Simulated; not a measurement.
CH6OSi and related structures: several calculations on one system

## 1. Relaxation

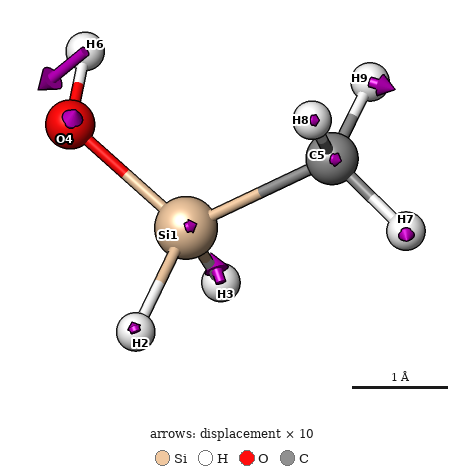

A relaxation of CH6OSi. The starting structure is drawn; purple arrows show the displacements, magnified 10 times. The two geometries are superimposed by the best rigid fit.

Style: ball-and-stick. Shown at a tilt.

It is one of the separated products of a reaction.

These are results of RKS PBE0-D4/def2-TZVP, not measurements.

The input:
```yaml
crystal:
  periodic: [false, false, false]
  atoms:
    - {symbol: Si, position_ang: [0.047249, -1.118395, -0.701756]}
    - {symbol: H, position_ang: [-0.251367, -1.914302, -1.920948]}
    - {symbol: H, position_ang: [1.164796, -1.784592, 0.033948]}
    - {symbol: O, position_ang: [0.491903, 0.368620, -1.233315]}
    - {symbol: C, position_ang: [-1.444884, -1.072089, 0.418302]}
    - {symbol: H, position_ang: [0.769334, 1.013354, -0.563349]}
    - {symbol: H, position_ang: [-1.722282, -2.083466, 0.729098]}
    - {symbol: H, position_ang: [-2.302501, -0.624077, -0.089169]}
    - {symbol: H, position_ang: [-1.238141, -0.489207, 1.319805]}
basis:
  gaussian: {orbitals: def2-TZVP}
hamiltonian: {xc: pbe0, dispersion: d4}
relax: {f_tol: 0.005, max_steps: 200}
```

Command:
```bash
dft run in.yaml --threads 4 --pin off --events-out ev --progress --plain --max-ram 9574MiB
```

Which element moves most?

Hydrogen: up to 0.077 Å, against 0.028 Å for oxygen.

What did the optimiser do to the structure, and how much energy did it gain?

The energy falls by 0.20 kcal/mol in 7 geometry steps. The largest force component goes from 0.71 to 0.0037 eV/Å. The forces were under the threshold at step 5 (counted from 0), but the run went on from there. The largest move after the best rigid fit is that of H6, 0.077 Å. By element the largest moves are H 0.077 Å, O 0.028 Å, Si 0.013 Å, C 0.012 Å. Among the contacts that change: O4–H6 0.970 → 0.957 Å, Si1–O4 1.641 → 1.652 Å. The run took 29 s on 4 threads of Intel Xeon @ 2.50GHz, with other jobs on the host.

## 2. Relaxation

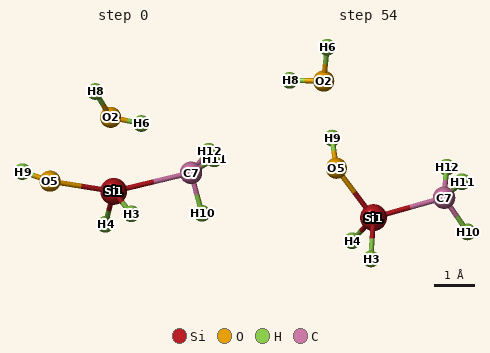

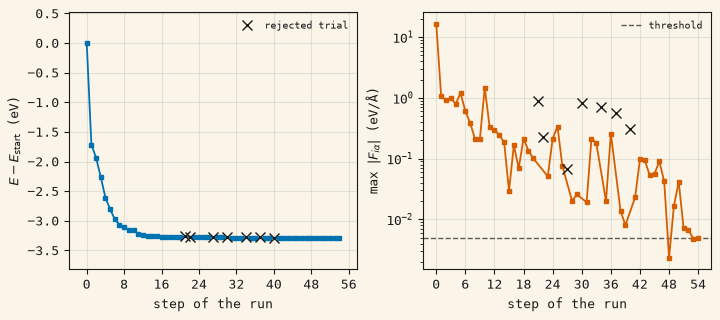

First and last geometry of a relaxation of CH₈O₂Si (started from a transition state, displaced along its imaginary mode), with the history of the run. A ball-and-stick model, seen at a tilt.

Method: RKS PBE0-D4/def2-TZVP.

Input file:
```yaml
crystal:
  periodic: [false, false, false]
  atoms:
    - {symbol: Si, position_ang: [0.326887, -0.480568, -0.555651]}
    - {symbol: O, position_ang: [0.673601, 1.224035, 0.533965]}
    - {symbol: H, position_ang: [-0.599100, -0.905544, -1.581724]}
    - {symbol: H, position_ang: [1.107189, -1.439903, 0.254592]}
    - {symbol: O, position_ang: [1.490829, 0.077938, -1.677036]}
    - {symbol: H, position_ang: [-0.002822, 0.963510, 0.838378]}
    - {symbol: C, position_ang: [-1.248770, -0.357517, 0.735120]}
    - {symbol: H, position_ang: [0.695756, 2.007805, -0.059853]}
    - {symbol: H, position_ang: [2.376353, 0.318358, -1.380518]}
    - {symbol: H, position_ang: [-1.350507, -1.421332, 0.814658]}
    - {symbol: H, position_ang: [-2.186846, 0.035088, 0.272022]}
    - {symbol: H, position_ang: [-1.282472, -0.021868, 1.805945]}
basis:
  gaussian: {orbitals: def2-TZVP}
hamiltonian: {xc: pbe0, dispersion: d4}
relax: {f_tol: 0.005, max_steps: 200}
```

Launched with:
```bash
dft run in.yaml --threads 4 --pin off --events-out ev --progress --plain --max-ram 9574MiB
```

### Did the run converge, and what did it change?

It converged. Over 47 accepted moves (54 points after the start) the energy falls by 3.294 eV. Largest force component: 17 eV/Å at the start, 0.0049 eV/Å at the end. The line search rejected the trial steps at points 21, 22, 27, 30, 34, 37, 40 of the run, counted from 0. The forces were under the threshold at step 48 (counted from 0), but the run went on from there. The atom that moves furthest after the best rigid fit is H6 (2.44 Å). By element the largest moves are H 2.44 Å, O 1.23 Å, Si 0.77 Å, C 0.70 Å. Some distances before and after: Si1–H6 2.034 → 4.502 Å, Si1–O2 2.053 → 3.846 Å, O2–H6 0.786 → 0.960 Å, Si1–C7 2.041 → 1.866 Å. Bond angles that change, for instance: O5–Si1–C7 157.0° → 112.9°, H3–Si1–C7 88.4° → 110.2°, Si1–C7–H12 130.1° → 110.9°.

## 3. Reaction

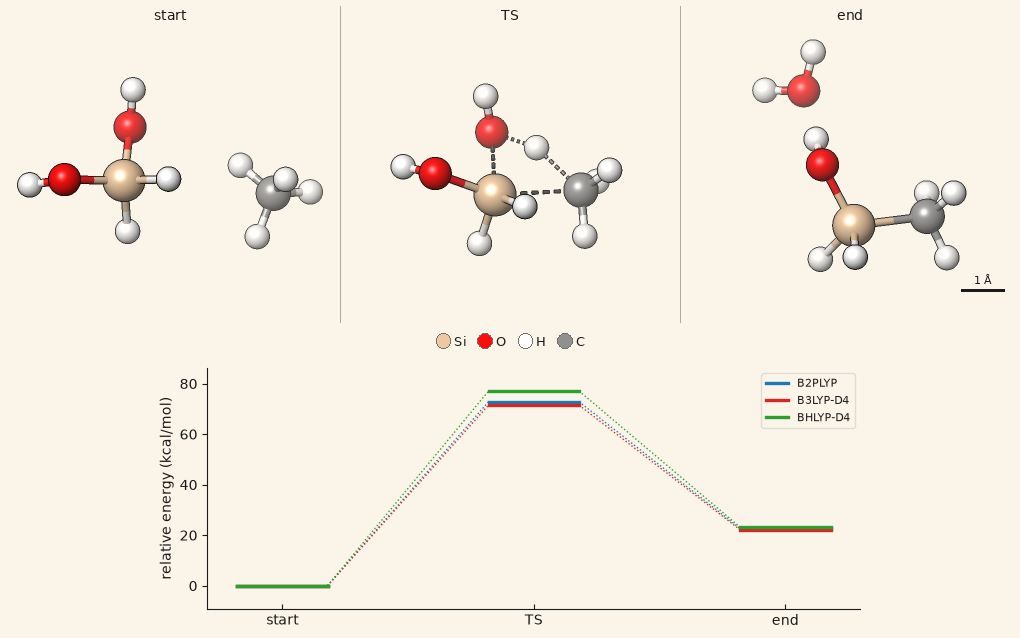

A reaction step of CH8O2Si, with its energy diagram. A ball-and-stick model, seen at a tilt. Dashed sticks mark bonds that form or break.

Stationary points at PBE0-D4/def2-TZVP, single-point energies with B2PLYP, B3LYP-D4, BHLYP-D4 (def2-TZVPP where no basis is named). The energies are electronic, without zero-point or thermal terms, and both ends are the minima reached downhill from the saddle, with any fragments still in contact.

Describe the step and its energetics.

Counted by bonded pieces, the start holds CH₄ + SiH₄O₂ and the end holds CH₆OSi + H₂O. From the start over the saddle to the end, bonds form: C–Si (3.82 → 2.18 → 1.87 Å), H–O (2.86 → 1.12 → 0.96 Å). Bonds break: O–Si (1.64 → 1.90 → 3.85 Å), C–H (1.09 → 1.50 → 4.81 Å). The saddle has one imaginary mode, 1069i cm⁻¹. With B2PLYP the barrier is 72.8 kcal/mol from the start and 50.2 kcal/mol from the end, and the end lies 22.7 kcal/mol above the start.

```csv
level,barrier from the start (kcal/mol),barrier from the end (kcal/mol),the end less the start (kcal/mol)
B2PLYP,72.8,50.2,22.7
B3LYP-D4,71.5,49.3,22.2
BHLYP-D4,77.1,53.8,23.2
```

Limits of the set-up: the start holds two separate molecules, 2.9 Å apart at their closest, whose relative position is a soft coordinate.
